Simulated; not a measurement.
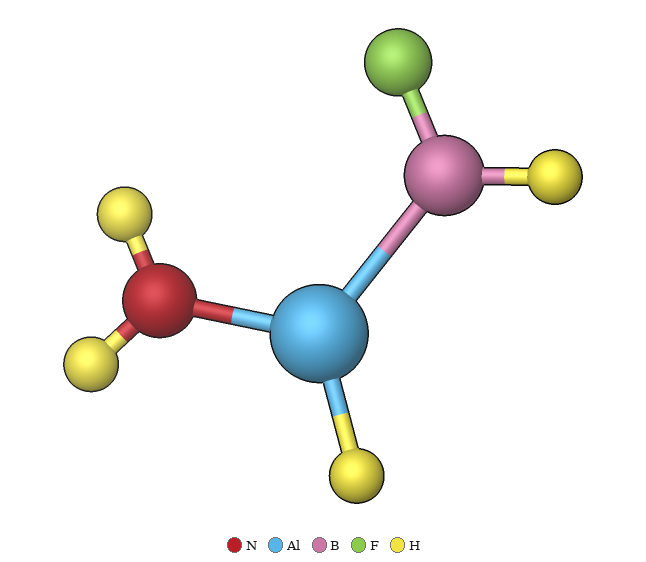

The structure as it stands in the input.

The calculation was set up as follows.

```yaml
crystal:
  periodic: [false, false, false]
  atoms:
    - {symbol: N, position_ang: [-1.034906, 1.237962, 0.178051]}
    - {symbol: Al, position_ang: [0.358392, 0.247183, 0.637004]}
    - {symbol: B, position_ang: [0.824043, -1.438581, -0.645947]}
    - {symbol: F, position_ang: [0.022085, -1.693008, -1.675482]}
    - {symbol: H, position_ang: [-1.365507, 2.050082, 0.674377]}
    - {symbol: H, position_ang: [-1.614466, 1.063463, -0.627727]}
    - {symbol: H, position_ang: [1.149375, 0.679517, 1.946212]}
    - {symbol: H, position_ang: [1.753185, -2.203819, -0.542388]}
basis:
  gaussian: {orbitals: def2-SVP}
hamiltonian: {xc: {name: PBE}}
md: {timestep: 0.5 fs, n_steps: 20, ensemble: nve, temperature: 1000, initial_velocities: maxwell_boltzmann, seed: 794}
```

It was started with:

```sh
dft run in.yaml --threads 2 --pin off --events-out ev --progress --plain --max-ram 4352MiB
```

Output (its end):

```
mean field -11530.80957618 eV, -423.7494360610 hartree, gradient 1.7e-5 eV, S^2 0.000000; 1 other end points of the search recorded, 0 dependent functions left out
the calculation of the forces begins
reference -11530.80961488 eV, -423.7494374834 hartree; 19, 19 occupied and 61, 61 virtual orbitals, 899 factors
md step    20: t =    10.00 fs  T =   516.8 K  F+E_penalty+E_count = -11530.80957618 eV  E_kin = 0.400834 eV  conserved = -11530.40874240 eV  (27 SCF iters)
Total energy: -11530.80961488 eV, -423.7494374834 hartree
Atom 0 at    -0.984615     1.217912     0.195708 Å, force    -1.811164    -0.000608    -1.676973 eV/Å
Atom 1 at     0.359585     0.243244     0.624281 Å, force     1.222499    -0.011060     1.429532 eV/Å
Atom 2 at     0.717832    -1.413915    -0.599497 Å, force     2.076334    -0.771022    -0.297395 eV/Å
Atom 3 at     0.053963    -1.698373    -1.693860 Å, force    -1.519646     0.106091    -0.910384 eV/Å
Atom 4 at    -1.433690     1.923113     0.742943 Å, force    -0.318844     0.956176     0.586679 eV/Å
Atom 5 at    -1.605300     0.983199    -0.597272 Å, force     0.148300     0.125675     0.249379 eV/Å
Atom 6 at     1.026914     1.024821     1.894853 Å, force     0.225386    -0.529267    -0.160288 eV/Å
Atom 7 at     1.742096    -2.121245    -0.646600 Å, force    -0.022865     0.124014     0.779450 eV/Å
Dipole moment:    -0.309274     0.070228    -0.045812 e Å
```

Self-consistency was reached.

The calculation behind this (8 atoms in its input) took 24 s on 2 threads of Arm Neoverse V1. The host was shared, so the time is rough. The program was a development build.
